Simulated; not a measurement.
**N on a two-dimensional sheet of SnO of the puckered type: a line through a two-coordinate scan**

Aim: follow the energy of N on a two-dimensional sheet of SnO of the puckered type (4 atoms of substrate and one adsorbate in a 1 × 1 cell) along one coordinate, height of N5 above the plane of Sn1, with the other held at position of N5 along the diagonal of the surface cell, from above Sn1 = 3.89 Å.

Computed with an electronic-structure code (DFT PBE+D3(BJ), scalar-relativistic, plane waves, PAW, unless a step's input says otherwise).

18 further runs of the same task are left out: 1 that didn't finish, 17 set aside as unsound or not needed.

## (1) The system as given

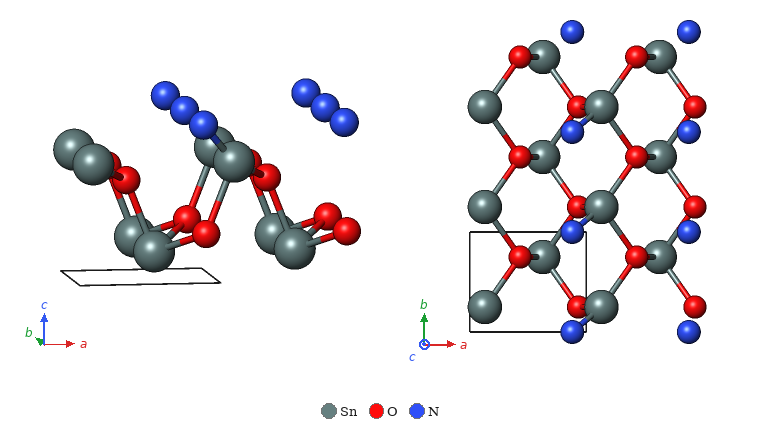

Start, viewed from the side (left, normal up) and from above (right); tin teal, oxygen red, nitrogen blue; 2×3 surface cells (two deep in side views), with atoms on the cell's edges repeated; the outline under the slab is one cell, and the vacuum is left out.

Structure file:

```
Sn O N
1.0
     3.93597    0.00000    0.00000
     0.00000    3.37684    0.00000
     0.00000    0.00000   19.66402
Sn O N
2 2 1
Direct
  0.12879 0.25000 0.33889
  0.62879 0.75000 0.20342
  0.43121 0.75000 0.30502
  0.93121 0.25000 0.23729
  0.87879 0.00000 0.39687
```

This is the geometry of the first run shown, built on a cell relaxed beforehand with the same method.

## (2) Plan of the line

Atoms count from 1 in the order of the input.

N is moved along a line over the surface and along the normal, above a rigid substrate.

The axes are (1) position of N5 along the diagonal of the surface cell, from above Sn1: 8 values from 0.00 to 4.54 Å, periodic; (2) height of N5 above the plane of Sn1: 8 values from 0.03 to 3.85 Å.

Nothing else is relaxed. Points are written as (first, second).

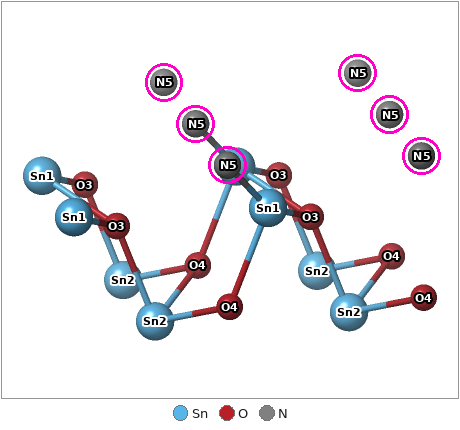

The geometry at (3.89 Å, 1.14 Å). Rings mark the moved atoms.

## (3) Grid point (3.89 Å, 1.14 Å)

A dipole layer in the vacuum cancels the field that periodic copies would set up if the slab's two faces differ.

File input.yaml:

```yaml
crystal:
  lattice:
    - [3.935969795, 0.0, 0.0]
    - [0.0, 3.3768435155, 0.0]
    - [0.0, 0.0, 19.664022116]
  atoms:
    - { symbol: Sn, position: [0.1287884791, 0.25, 0.3388941528] }
    - { symbol: Sn, position: [0.6287884791, 0.75, 0.2034171837] }
    - { symbol: O, position: [0.4312115209, 0.75, 0.3050244387] }
    - { symbol: O, position: [0.9312115209, 0.25, 0.2372868979] }
    - { symbol: "N", position: [0.8787884791, 1.0, 0.3968680502], spin: 3.0 }
basis:
  ecutwfc: 420
kpoints:
  mp_grid: { grid: [7, 8, 1] }
hamiltonian:
  xc: pbe
  pseudopotentials: { kind: paw, paw: { folder: soft_1 } }
  dispersion: d3bj
scf:
  occupations: { method: gaussian, width: 0.05 }
output:
  forces: true
  eigenvalues: true
  populations: true
  write_density: true
  write_potential: true
  elf: true
  volumetric_format: npy
magnetization:
  spin_polarized: true
efield:
  axis: 3
  dipole_correction: true
  ramp_width: 0.04
```

Started as:

```console
$ dft run input.yaml --threads 1 --pin off --max-ram 3072MiB --backend cpu --events-out ev --progress --plain --runs-dir out
```

The log of the run, cut to the lines that bear on the results:

```text
Warning: RAYON_NUM_THREADS=1 ignored (pool sized by the plan → 1); use --threads N
[...]
Pseudopotentials: kind: paw
Pseudopotential: Sn, paw, valence charge 14, recommended cutoff 420 eV (normal), <dir>
Pseudopotential: O, paw, valence charge 6, recommended cutoff 420 eV (normal), <dir>
Pseudopotential: N, paw, valence charge 5, recommended cutoff 420 eV (normal), <dir>
Functional definition: PBE
[...]
Crystal: 5 atoms, lattice volume = 261.358 Å³
Basis set: ecut = 420 eV, 5139 PW (Γ), exchange–correlation on 54×48×270 points (8 copies of the dense FFT grid, shifted against one another)
Bands: 29, of which v1, the nominal top of the filled ones, is band 23 counted from 1 (22 counted from 0)
Symmetry: 1 space group operations
k-points: 29 of 56 (time reversal used)
[...]
Starting moments: Σ|m| = 3 μB on 1 of 5 sites
[...]
SCF iter   1: F=—  HF=-13566.131141 eV  |F-HF|=—  |Δ(HF+E_count)|=         —  Δρ=5.54e-2 (↑3.54e-2 ↓5.54e-2)  dr2=1.98e1  dr2_m=1.66e0  M=0.917 μB ∫|m|=1.398 μB  β_m=0.30  ethr=3.10e-3  p=0.000 e·Å  D=1.42e-7 V/Å  ΔV_dip=-0.00 eV  dr2_dipole=8.69e-1  V_vac-E_F(+/−)=7.47/7.47 eV  ⟨swp⟩=8.7 [...]
spin=Collinear: LDOS preconditioning applied to the charge; magnetization (m = ρ↑ − ρ↓) channel mixes plain (no charge-response kernel on spin).
[...]
spin-set hold released at iteration 8 (site moments contracting): the magnetisation degrees of freedom join the quasi-Newton model from the next iteration; the mixer history was flushed
[...]
density mixer auto → msr1: a metal under ldos (density of states about μ 0.41 of a free-electron gas's, 36 screened modes)
[...]
WARN: The output density's exchange-correlation potential varies sharply where the density is thin. Do not read a vacuum level from v_tot or v_xc, or from such a field of the output density. On a cell that repeats whose density bears no net charge and no dipole along the vacuum's axis use [...]
SCF converged after 19 iterations
Magnetization: 1.0000 μB (23.0000 up, 22.0000 down)
Absolute magnetization: 1.0898 μB (∫|ρ↑−ρ↓|, with the PAW one-centre terms)
Spin contamination: 0.0109 ħ² per cell (⟨S²⟩ above its minimum at these occupations)
Per-site moments (μB) at R_I (Å): [(0.011329053093411904, 0.7121491020648727), (0.0006375665659687935, 0.8844045717816779), (0.05690229156264819, 0.8844045717816779), (0.02200582801154899, 0.8844045710257744), (0.5895986345396322, 0.7121491020648727)]
Free energy (F): -13562.756626 eV
[...]
E sigma→0 (E₀):  -13562.756499 eV
Entropy (-TS):   -0.000256 eV (-0.051 meV/atom)
Fermi energy:    -1.132291 eV
Dipole field:    D = -0.134512 V/Å  (p = -0.194282 e·Å, saw-weighted, corrected)
Work function:   Φ+ = 6.7466 eV   Φ− = 4.1017 eV
Levels:          The Fermi level and band energies are counted from a zero that moves with the ramp; work functions are not
[...]
--- Forces (eV/Å), atoms counted from 1 ---
  atom   1  Sn     6.03506458     5.75911944    -6.19808873
  atom   2  Sn    -0.03239219    -0.03394609     0.16299076
  atom   3  O     -0.32207936    -0.74645016    -0.26612283
  atom   4  O      0.04327268     0.00848715    -0.01210962
  atom   5  N     -5.72386503    -4.98720297     6.31333432
[...]
--- Band table (eV; the first three rows and the last of 58) ---
[...]
--- Löwdin populations: 5 sites ---
  site symbol       q [e]    m [muB]
     0     Sn     12.5001    -0.0370
     1     Sn     13.1381     0.0017
     2      O      6.7501     0.0589
     3      O      6.7824     0.0255
     4      N      5.6243     0.9424
  spilling = 0.004556 (of n_electrons = 45.000000)
```

Wall time 95 s (1 thread of Arm Neoverse V2, shared host); peak memory 0.6 GiB.

From the log: work function 6.75 eV (top face), 4.10 eV (bottom face); gap on the mesh 0.10 eV, too small against the smearing to count; dipole along +c -0.194 e·Å per cell.

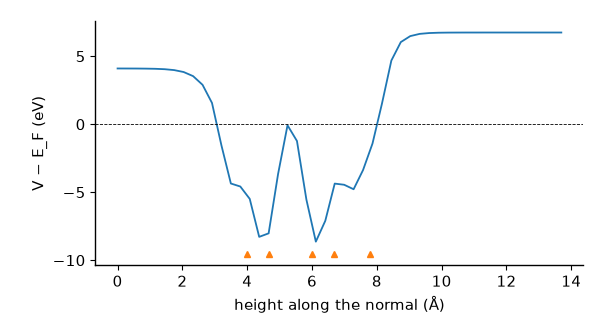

Plane-averaged electrostatic potential energy of an electron across the slab, counted from the Fermi level; triangles mark the atomic planes. The flat parts are the vacuum levels.

By site:

```csv
atom,moment in the atom's sphere (μB),Löwdin electrons
Sn1,0.01,12.50
Sn2,0.00,13.14
O3,0.06,6.75
O4,0.02,6.78
N5,0.59,5.62
```

The Löwdin counts miss 0.21 of the 45 electrons, which the atomic orbitals do not span, so they are no charges.

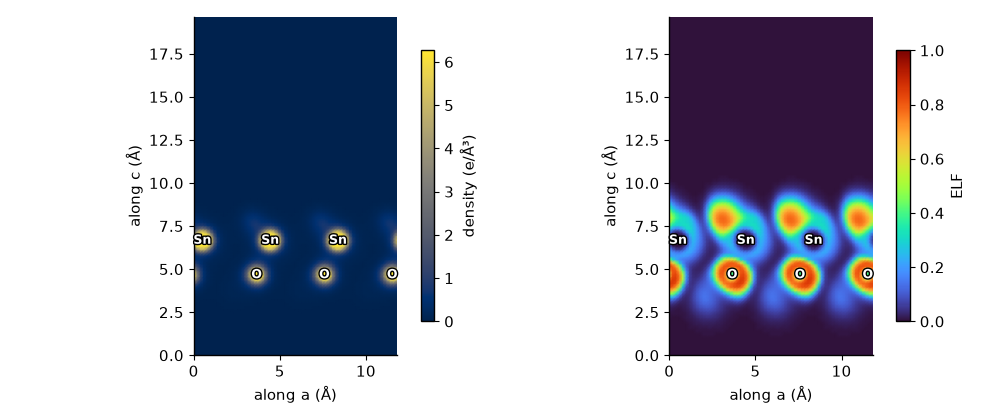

Density (left) and ELF (right) in a lattice plane of the grid's cell (edges 3.94 and 19.66 Å, at 0.250 of the third edge), which holds Sn and O. Only atoms in the plane are labelled; the density scale stops at 6.27 e/Å³. Both are smooth fields of the valence electrons: close to the nuclei they are not physical.

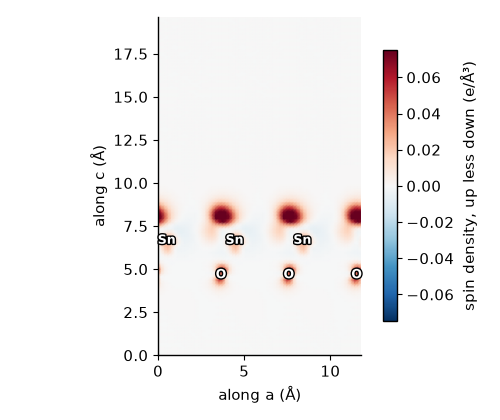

Spin density in a lattice plane of the grid's cell (edges 3.94 and 19.66 Å, at 0.250 of the third edge), which holds Sn and O.

The highest ELF values outside the cores: 0.94 outside the outer layer, 2.0 Å from Sn; 0.91 beside N, off the lines to its neighbours, 0.7 Å from N; 0.87 in the shell around O, 0.6 Å from O.

## (4) The run at (3.89 Å, 1.70 Å)

Edit input.yaml of step 3 so:

```diff
@@ -10,3 +10,3 @@
     - { symbol: O, position: [0.9312115209, 0.25, 0.2372868979] }
-    - { symbol: "N", position: [0.8787884791, 1.0, 0.3968680502], spin: 3.0 }
+    - { symbol: "N", position: [0.8787884791, 1.0, 0.4253464559], spin: 3.0 }
 basis:
@@ -25,6 +25,2 @@
   populations: true
-  write_density: true
-  write_potential: true
-  elf: true
-  volumetric_format: npy
 magnetization:
```

Started as:

```console
$ dft run input.yaml --threads 1 --pin off --max-ram 3072MiB --backend cpu --events-out ev --progress --plain --runs-dir out
```

The log of the run, cut to the lines that bear on the results:

```text
Warning: RAYON_NUM_THREADS=1 ignored (pool sized by the plan → 1); use --threads N
[...]
Pseudopotentials: kind: paw
Pseudopotential: Sn, paw, valence charge 14, recommended cutoff 420 eV (normal), <dir>
Pseudopotential: O, paw, valence charge 6, recommended cutoff 420 eV (normal), <dir>
Pseudopotential: N, paw, valence charge 5, recommended cutoff 420 eV (normal), <dir>
Functional definition: PBE
[...]
Crystal: 5 atoms, lattice volume = 261.358 Å³
Basis set: ecut = 420 eV, 5139 PW (Γ), exchange–correlation on 54×48×270 points (8 copies of the dense FFT grid, shifted against one another)
Bands: 29, of which v1, the nominal top of the filled ones, is band 23 counted from 1 (22 counted from 0)
Symmetry: 1 space group operations
k-points: 29 of 56 (time reversal used)
[...]
Starting moments: Σ|m| = 3 μB on 1 of 5 sites
[...]
Free energy (F): -13563.501369 eV
[...]
E sigma→0 (E₀):  -13563.500670 eV
Entropy (-TS):   -0.001399 eV (-0.280 meV/atom)
Fermi energy:    -0.652411 eV
Dipole field:    D = -0.175587 V/Å  (p = -0.253609 e·Å, saw-weighted, corrected)
Work function:   Φ+ = 6.7769 eV   Φ− = 3.3243 eV
Levels:          The Fermi level and band energies are counted from a zero that moves with the ramp; work functions are not
[...]
--- Forces (eV/Å), atoms counted from 1 ---
  atom   1  Sn    -0.12186150    -0.01440574     1.55689419
  atom   2  Sn    -0.08097456    -0.01855361     0.07851127
  atom   3  O     -0.36440798    -0.22523011    -0.04789856
  atom   4  O      0.03368703    -0.00690191     0.17045356
  atom   5  N      0.53353367     0.26509054    -1.75797771
[...]
--- Band table (eV; the first three rows and the last of 58) ---
[...]
--- Löwdin populations: 5 sites ---
  site symbol       q [e]    m [muB]
     0     Sn     12.7151    -0.1345
     1     Sn     13.1464    -0.0154
     2      O      6.7626    -0.0228
     3      O      6.7778    -0.0134
     4      N      5.4185     1.1911
  spilling = 0.003990 (of n_electrons = 45.000000)
```

Run time: 73 s. Hardware: 1 thread of Arm Neoverse V2, shared host; peak memory 0.6 GiB.

This gives work function 6.78 eV (top face), 3.32 eV (bottom face); dipole along +c -0.254 e·Å per cell.

## (5) Grid point (3.89 Å, 2.25 Å)

Edit input.yaml of step 4 so:

```diff
@@ -10,3 +10,3 @@
     - { symbol: O, position: [0.9312115209, 0.25, 0.2372868979] }
-    - { symbol: "N", position: [0.8787884791, 1.0, 0.4253464559], spin: 3.0 }
+    - { symbol: "N", position: [0.8787884791, 1.0, 0.4533163187], spin: 3.0 }
 basis:
```

Started as:

```console
$ dft run input.yaml --threads 1 --pin off --max-ram 3072MiB --backend cpu --events-out ev --progress --plain --runs-dir out
```

The log of the run, cut to the lines that bear on the results:

```text
Warning: RAYON_NUM_THREADS=1 ignored (pool sized by the plan → 1); use --threads N
[...]
Pseudopotentials: kind: paw
Pseudopotential: Sn, paw, valence charge 14, recommended cutoff 420 eV (normal), <dir>
Pseudopotential: O, paw, valence charge 6, recommended cutoff 420 eV (normal), <dir>
Pseudopotential: N, paw, valence charge 5, recommended cutoff 420 eV (normal), <dir>
Functional definition: PBE
[...]
Crystal: 5 atoms, lattice volume = 261.358 Å³
Basis set: ecut = 420 eV, 5139 PW (Γ), exchange–correlation on 54×48×270 points (8 copies of the dense FFT grid, shifted against one another)
Bands: 29, of which v1, the nominal top of the filled ones, is band 23 counted from 1 (22 counted from 0)
Symmetry: 1 space group operations
k-points: 29 of 56 (time reversal used)
[...]
Starting moments: Σ|m| = 3 μB on 1 of 5 sites
[...]
Free energy (F): -13562.766979 eV
[...]
E sigma→0 (E₀):  -13562.766954 eV
Entropy (-TS):   -0.000050 eV (-0.010 meV/atom)
Fermi energy:    -0.805787 eV
Dipole field:    D = -0.079258 V/Å  (p = -0.114476 e·Å, saw-weighted, corrected)
Work function:   Φ+ = 5.8811 eV   Φ− = 4.3227 eV
Levels:          The Fermi level and band energies are counted from a zero that moves with the ramp; work functions are not
[...]
--- Forces (eV/Å), atoms counted from 1 ---
  atom   1  Sn     0.08759299     0.00618036    -0.00200002
  atom   2  Sn     0.00854620     0.01080294    -0.01972367
  atom   3  O      0.11311957     0.16781457     0.09381270
  atom   4  O     -0.10060794    -0.04126028    -0.15529314
  atom   5  N     -0.10867266    -0.14354825     0.08323043
[...]
--- Band table (eV; the first three rows and the last of 58) ---
[...]
--- Löwdin populations: 5 sites ---
  site symbol       q [e]    m [muB]
     0     Sn     13.0019     0.1623
     1     Sn     13.1539     0.0294
     2      O      6.7695     0.1007
     3      O      6.7756     0.0480
     4      N      5.1490     2.6541
  spilling = 0.003337 (of n_electrons = 45.000000)
```

It took 78 s on 1 thread of Arm Neoverse V2, shared host; peak memory 0.6 GiB.

This gives gap on the mesh 0.16 eV (a mesh can miss band crossings, so it may be none); dipole along +c -0.114 e·Å per cell.

## (6) The run at (3.89 Å, 3.15 Å)

Edit input.yaml of step 5 so:

```diff
@@ -10,3 +10,3 @@
     - { symbol: O, position: [0.9312115209, 0.25, 0.2372868979] }
-    - { symbol: "N", position: [0.8787884791, 1.0, 0.4533163187], spin: 3.0 }
+    - { symbol: "N", position: [0.8787884791, 1.0, 0.499085185], spin: 3.0 }
 basis:
```

Started as:

```console
$ dft run input.yaml --threads 1 --pin off --max-ram 3072MiB --backend cpu --events-out ev --progress --plain --runs-dir out
```

The log of the run, cut to the lines that bear on the results:

```text
Warning: RAYON_NUM_THREADS=1 ignored (pool sized by the plan → 1); use --threads N
[...]
Pseudopotentials: kind: paw
Pseudopotential: Sn, paw, valence charge 14, recommended cutoff 420 eV (normal), <dir>
Pseudopotential: O, paw, valence charge 6, recommended cutoff 420 eV (normal), <dir>
Pseudopotential: N, paw, valence charge 5, recommended cutoff 420 eV (normal), <dir>
Functional definition: PBE
[...]
Crystal: 5 atoms, lattice volume = 261.358 Å³
Basis set: ecut = 420 eV, 5139 PW (Γ), exchange–correlation on 54×48×270 points (8 copies of the dense FFT grid, shifted against one another)
Bands: 29, of which v1, the nominal top of the filled ones, is band 23 counted from 1 (22 counted from 0)
Symmetry: 1 space group operations
k-points: 29 of 56 (time reversal used)
[...]
Starting moments: Σ|m| = 3 μB on 1 of 5 sites
[...]
Free energy (F): -13562.696841 eV
[...]
E sigma→0 (E₀):  -13562.696841 eV
Fermi energy:    -0.976454 eV
Dipole field:    D = -0.047478 V/Å  (p = -0.068575 e·Å, saw-weighted, corrected)
Work function:   Φ+ = 5.6636 eV   Φ− = 4.7299 eV
Levels:          The Fermi level and band energies are counted from a zero that moves with the ramp; work functions are not
[...]
--- Forces (eV/Å), atoms counted from 1 ---
  atom   1  Sn     0.00128124    -0.00304274     0.13931037
  atom   2  Sn     0.00199803     0.00095319     0.00460524
  atom   3  O      0.00907078     0.00974167     0.01756922
  atom   4  O     -0.02236128    -0.00297366    -0.04391298
  atom   5  N      0.01000719    -0.00467961    -0.11757657
[...]
--- Band table (eV; the first three rows and the last of 58) ---
[...]
--- Löwdin populations: 5 sites ---
  site symbol       q [e]    m [muB]
     0     Sn     13.1151     0.0299
     1     Sn     13.1534     0.0055
     2      O      6.7744     0.0230
     3      O      6.7766     0.0160
     4      N      5.0397     2.9251
  spilling = 0.003129 (of n_electrons = 45.000000)
```

Wall time 74 s (1 thread of Arm Neoverse V2, shared host); peak memory 0.6 GiB.

From the log: gap on the mesh 1.15 eV; ionisation potential 6.24 eV (top face), 5.31 eV (bottom face); electron affinity 5.09 eV (top face), 4.15 eV (bottom face); dipole along +c -0.069 e·Å per cell.

(Continued in part 2 of 2.)
